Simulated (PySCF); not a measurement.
# C3H13BN2Si: NMR shielding calculation

- system: C3H13BN2Si, SMILES CCBN(C)[SiH2]N
- method: GIAO CAM-B3LYP/pcSseg-1 NMR shielding, non-relativistic, IEF-PCM methanol (PySCF 2.14.0)

The geometry comes from this level: GFN2-xTB. Figures and captions count atoms from 1; the log counts them from 0 in places.

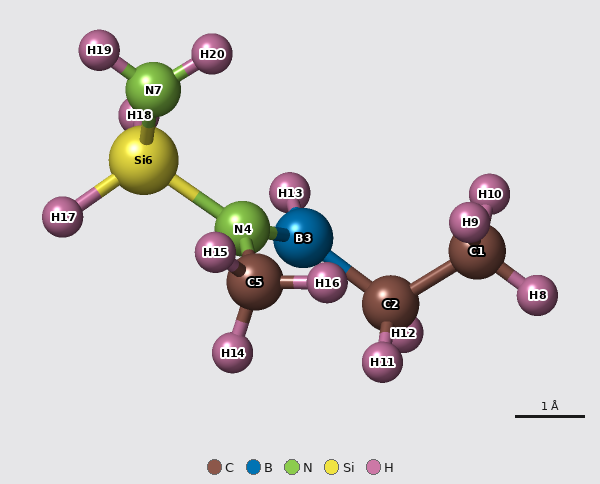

**Figure 1.** The input geometry (ball-and-stick view, seen at a tilt; atoms are numbered from 1 in the order of the input).

Input:
```
{"job": {"kind": "nmr", "xc": "CAM-B3LYP", "basis": "pcSseg-1", "solvent": "methanol", "pop": false}, "charge": 0, "multiplicity": 1}
C      2.785297     0.216430     0.307099
C      1.927787    -0.800578    -0.458731
B      0.567129    -0.137951    -0.962946
N     -0.634209    -0.216965    -0.255248
C     -0.709992    -0.958924     0.996541
Si    -2.160385     0.448472    -0.799147
N     -2.710433     1.452111     0.493227
H      3.727473    -0.227243     0.627252
H      2.260999     0.576526     1.190900
H      3.007629     1.074577    -0.323731
H      1.769363    -1.669933     0.182939
H      2.512032    -1.149909    -1.314025
H      0.568917     0.482899    -1.959757
H     -0.746340    -2.033779     0.802661
H     -1.606125    -0.679559     1.547367
H      0.157417    -0.749216     1.620249
H     -3.158509    -0.620902    -0.898407
H     -1.921002     1.095178    -2.087944
H     -3.639020     1.837254     0.438714
H     -2.077200     2.141889     0.868365
```

The first line tells a small driver script what to run in PySCF; the rest is the geometry in Å.

Hardware: 1 CPU thread, shared host.

Launch command:
```bash
OMP_NUM_THREADS=1 python <driver script> task.json out
```

The program's output:
```
coarse grid: 16152 points
cycle   1  E = -545.7926231983  dE =  6.460e-01  |g| = 5.301e-01  |ddm| = 3.724e+00
cycle   2  E = -545.7994709974  dE = -6.848e-03  |g| = 5.364e-01  |ddm| = 8.066e-01
cycle   3  E = -545.8585201885  dE = -5.905e-02  |g| = 5.444e-02  |ddm| = 4.078e-01
cycle   4  E = -545.8590328224  dE = -5.126e-04  |g| = 2.888e-02  |ddm| = 6.166e-02
cycle   5  E = -545.8592177541  dE = -1.849e-04  |g| = 6.179e-03  |ddm| = 2.405e-02
cycle   6  E = -545.8592254382  dE = -7.684e-06  |g| = 2.147e-03  |ddm| = 5.718e-03
final grid: 148584 points
cycle   7  E = -545.9060849734  dE = -3.639e-05  |g| = 5.863e-03  |ddm| = 1.959e-02
cycle   8  E = -545.9060846973  dE =  2.761e-07  |g| = 6.140e-03  |ddm| = 8.654e-03
cycle   9  E = -545.9060924277  dE = -7.730e-06  |g| = 4.512e-04  |ddm| = 4.240e-03
cycle  10  E = -545.9060924644  dE = -3.671e-08  |g| = 1.914e-04  |ddm| = 4.940e-04
cycle  11  E = -545.9060924730  dE = -8.608e-09  |g| = 4.613e-05  |ddm| = 1.794e-04
cycle  12  E = -545.9060924734  dE = -4.221e-10  |g| = 1.468e-05  |ddm| = 4.478e-05
```

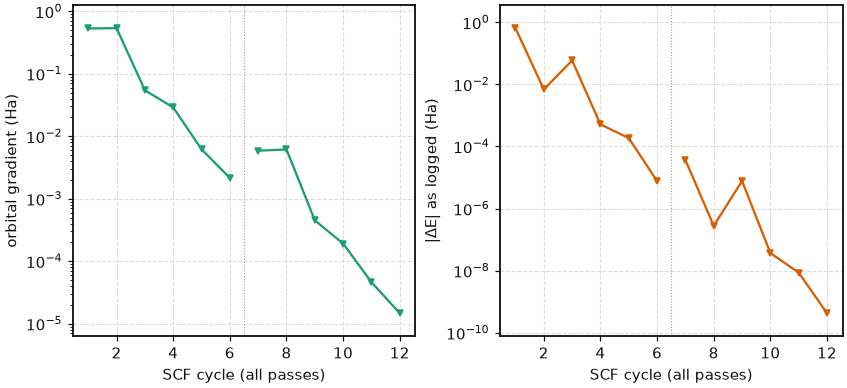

**Figure 2.** Convergence of the self-consistent field: orbital gradient and size of the energy change against the SCF cycle. The dotted line marks the change from a coarse to the final integration grid. The first 6 cycles use a coarse grid, the final grid takes over at cycle 7, and the field converges after 12 cycles in all.

```
converged SCF energy = -545.9060924734

GIAO shielding tensors (ppm)
atom      isotropic    diamagn.    paramagn.     s11        s22        s33       span
  0 C      177.703     246.003     -68.299    170.219    177.194    185.697     15.478
  1 C      171.796     251.143     -79.347    161.446    173.161    180.781     19.335
  2 B       51.133     195.093    -143.961      3.320     42.663    107.415    104.094
  3 N      137.234     327.044    -189.811     14.659    149.545    247.497    232.838
  4 C      152.358     246.483     -94.125    133.187    142.463    181.424     48.237
  5 Si     363.081     880.288    -517.207    328.290    359.974    400.979     72.689
  6 N      254.471     317.632     -63.160    208.931    264.145    290.337     81.406
  7 H       30.478      27.842       2.637     25.933     27.710     37.792     11.859
  8 H       30.945      32.053      -1.108     25.764     30.720     36.350     10.586
  9 H       30.804      30.131       0.674     26.670     28.655     37.089     10.419
 10 H       30.546      33.450      -2.904     26.932     29.799     34.907      7.975
 11 H       30.882      31.041      -0.158     26.866     28.539     37.243     10.377
 12 H       26.784      34.115      -7.330     24.802     26.300     29.251      4.449
 13 H       28.691      30.607      -1.917     24.820     25.898     35.355     10.535
 14 H       28.279      31.208      -2.929     22.843     29.652     32.343      9.500
 15 H       28.554      32.755      -4.201     23.721     28.953     32.989      9.268
 16 H       26.973      29.684      -2.710     23.964     24.874     32.082      8.118
 17 H       26.760      30.622      -3.862     23.163     25.523     31.593      8.430
 18 H       31.228      27.683       3.545     24.063     25.829     43.792     19.729
 19 H       31.248      32.793      -1.545     23.902     28.254     41.587     17.685
```

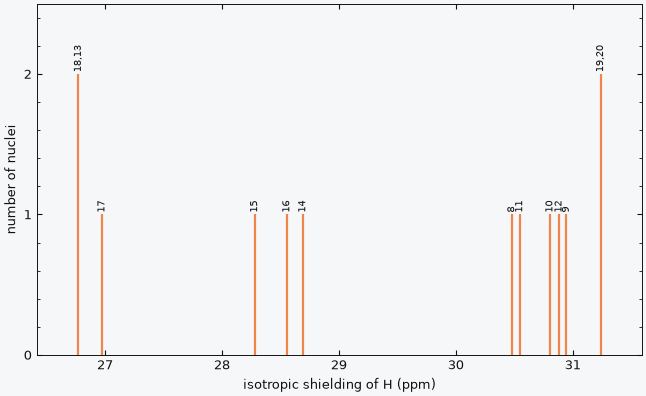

**Figure 3.** Isotropic shieldings of the hydrogen nuclei in this fixed geometry, labelled by atom number; shielding grows to the right, so chemical shift grows to the left. The least shielded is H18 (26.8 ppm), the most shielded H20 (31.2 ppm).

Key numbers:

```tsv
quantity	value
outcome	converged
total energy	−545.906092 hartree
HOMO	−8.78 eV
LUMO	1.44 eV
dipole moment	2.14 D
isotropic shielding, C	152.4 to 177.7 ppm
isotropic shielding, B	51.1 ppm
isotropic shielding, N	137.2 to 254.5 ppm
isotropic shielding, Si	363.1 ppm
isotropic shielding, H	26.8 to 31.2 ppm
wall time	19 s
peak memory	1.1 GiB
```

Hardware: one thread of AMD EPYC 9R45. The machine was shared with other jobs.
